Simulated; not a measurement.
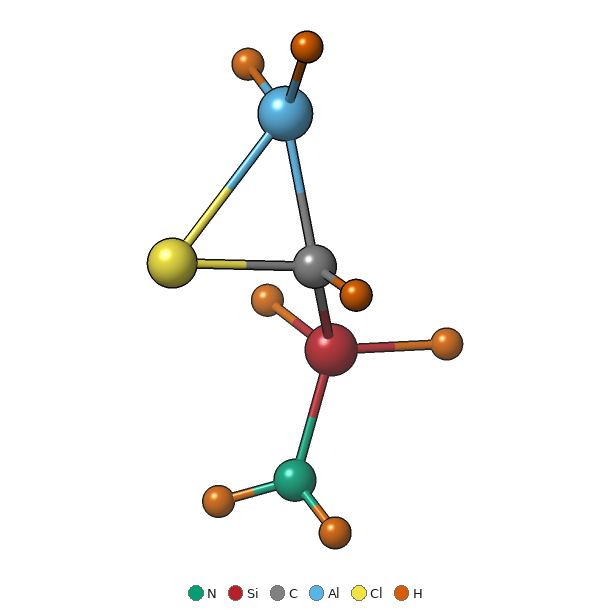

The structure as it stands in the input.

The calculation was set up as follows.

```yaml
crystal:
  periodic: [false, false, false]
  atoms:
    - {symbol: N, position_ang: [-1.175702, 0.602894, 2.041599]}
    - {symbol: Si, position_ang: [-0.176152, -0.375552, 1.053636]}
    - {symbol: C, position_ang: [0.584985, 0.385967, -0.472639]}
    - {symbol: Al, position_ang: [0.991014, -0.633780, -2.107698]}
    - {symbol: Cl, position_ang: [-0.762630, 0.978532, -1.623575]}
    - {symbol: H, position_ang: [-2.139790, 0.759568, 1.798947]}
    - {symbol: H, position_ang: [-0.802007, 1.367034, 2.579533]}
    - {symbol: H, position_ang: [1.000487, -0.812417, 1.854233]}
    - {symbol: H, position_ang: [-1.001158, -1.524297, 0.606746]}
    - {symbol: H, position_ang: [1.203358, 1.265819, -0.291963]}
    - {symbol: H, position_ang: [0.347464, -2.069808, -2.263440]}
    - {symbol: H, position_ang: [2.007132, 0.000840, -3.141381]}
basis:
  gaussian: {orbitals: "6-31G*"}
hamiltonian: {xc: {name: r2SCAN}, dispersion: d3bjatm}
md: {timestep: 0.5 fs, n_steps: 20, ensemble: nvt_nose_hoover, temperature: 1000, initial_velocities: maxwell_boltzmann, seed: 682}
```

Command:

```sh
dft run in.yaml --threads 4 --pin off --events-out ev --progress --plain --max-ram 10444MiB
```

Result (its end):

```
mean field -29632.69105860 eV, -1088.9813106441 hartree, gradient 1.4e-5 eV, S^2 0.000000; 1 other end points of the search recorded, 0 dependent functions left out
the calculation of the forces begins
reference -29632.69107333 eV, -1088.9813111855 hartree; 32, 32 occupied and 69, 69 virtual orbitals, 1296 factors
md step    20: t =    10.00 fs  T =   508.9 K  F+E_penalty+E_count = -29632.78009265 eV  E_kin = 0.657804 eV  conserved = -29632.12402264 eV  (31 SCF iters)
Total energy: -29632.78010738 eV, -1088.9845831265 hartree
Atom 0 at    -1.160995     0.685502     2.104480 Å, force     0.224645    -0.248215    -0.518073 eV/Å
Atom 1 at    -0.240394    -0.393840     1.045075 Å, force     0.462732     0.445319     0.816657 eV/Å
Atom 2 at     0.653949     0.347524    -0.422810 Å, force    -0.433541    -1.286540    -0.325351 eV/Å
Atom 3 at     0.991389    -0.556119    -2.194402 Å, force     0.179785    -1.780875     0.801821 eV/Å
Atom 4 at    -0.756827     0.914529    -1.601581 Å, force    -0.098869     0.739697    -0.395017 eV/Å
Atom 5 at    -2.091295     0.951436     1.837515 Å, force    -0.519295     0.228384    -0.119178 eV/Å
Atom 6 at    -0.679871     1.502287     2.516412 Å, force    -0.180432    -0.804485    -0.372640 eV/Å
Atom 7 at     0.881632    -0.567893     1.975901 Å, force     0.579541    -0.552941     0.079179 eV/Å
Atom 8 at    -0.842108    -1.680161     0.548317 Å, force    -0.356207     0.478927     0.463772 eV/Å
Atom 9 at     1.247394     1.166219    -0.061803 Å, force     0.221369     1.104355    -0.345624 eV/Å
Atom 10 at     0.343553    -2.140525    -2.294723 Å, force     0.283749     1.303780    -0.026988 eV/Å
Atom 11 at     2.305859    -0.252791    -3.060616 Å, force    -0.363478     0.372594    -0.058558 eV/Å
Dipole moment:    -0.171867     0.531328     0.181523 e Å
```

The run converged.

The run behind this (12 atoms in its input) took 17 s on 4 threads of AMD EPYC 9R05. The host was shared, and the program was a development build.
